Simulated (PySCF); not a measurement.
C₄H₉FO₃Si

Input

```
{"job": {"kind": "nmr", "xc": "PBE0", "basis": "pcSseg-1"}, "charge": 0, "multiplicity": 1}
O      2.960163    -0.219832     0.817274
C      2.081798    -0.666815    -0.180801
C      0.805487     0.162069    -0.250909
O      0.118197    -0.080482     1.012901
C     -1.047726     0.602582     1.193009
F     -0.837017     1.964034     1.043827
C     -2.209768     0.195369     0.278336
O     -1.868065     0.181464    -1.073293
Si    -0.419068    -0.281369    -1.648842
H      2.453928    -0.151132     1.635608
H      2.620130    -0.584816    -1.126755
H      1.814605    -1.719385    -0.011976
H      1.085968     1.223173    -0.270086
H     -1.341133     0.454903     2.243122
H     -2.549708    -0.799706     0.587286
H     -3.022512     0.915338     0.411747
H     -0.269297     0.544105    -2.832283
H     -0.384741    -1.733183    -1.839823
```

Launched as:

```sh
OMP_NUM_THREADS=1 python probes_run.py task.json out
```

Geometry: GFN2-xTB.

The calculation used PBE0/pcSseg-1, SCF density, gas phase, non-relativistic in PySCF 2.14.0.

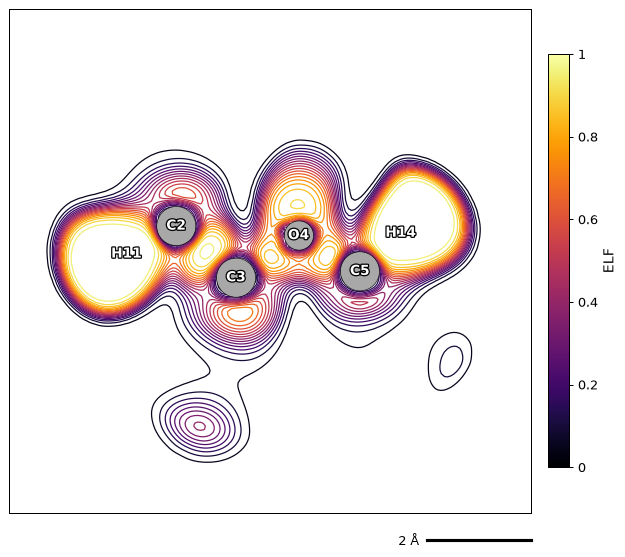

Figure 1. Electron localisation function on the plane of atoms C3, O4 and C5. Grey discs cover the atomic cores.

Describe what can be read from this map.

Atoms in the plane: C, O and H. C–O (1.36 Å): the ELF peaks at about 0.90 between the atoms: a shared but strongly polarised pair. C–C (1.52 Å): the ELF peaks at about 0.95 between the atoms; a covalent bond. C–O (1.46 Å): the ELF peaks at about 0.85 between the atoms: a polar covalent bond. The ELF also peaks beside O4, away from the bonds: lone-pair regions.

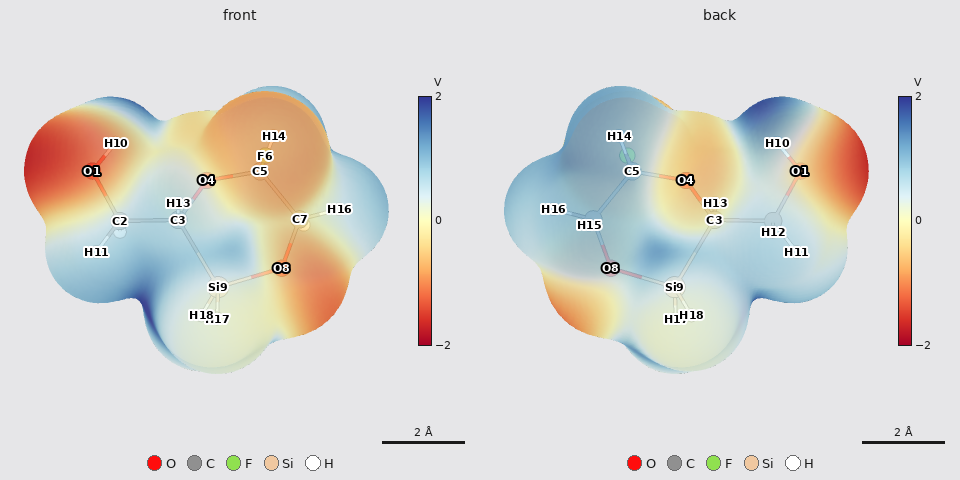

Figure 2. The molecular electrostatic potential painted on the density surface at 0.002 e/bohr³, seen from the front and from behind; red is negative and blue positive.

Describe the electrostatic potential map.

The most negative region (about −1.7 V) lies over O1, the most positive (about +1.9 V) over Si9 and H10. O1 is a likely acceptor of a hydrogen bond.

How polar is the molecule by this calculation?

Its dipole moment is 2.04 D.

The PBE0/pcSseg-1 NMR shielding run behind this (18 atoms in its input) took 57 s of wall time on one thread of Arm Neoverse V1, with a peak memory of 0.93 GiB. The host was shared with other jobs, which can slow a run.
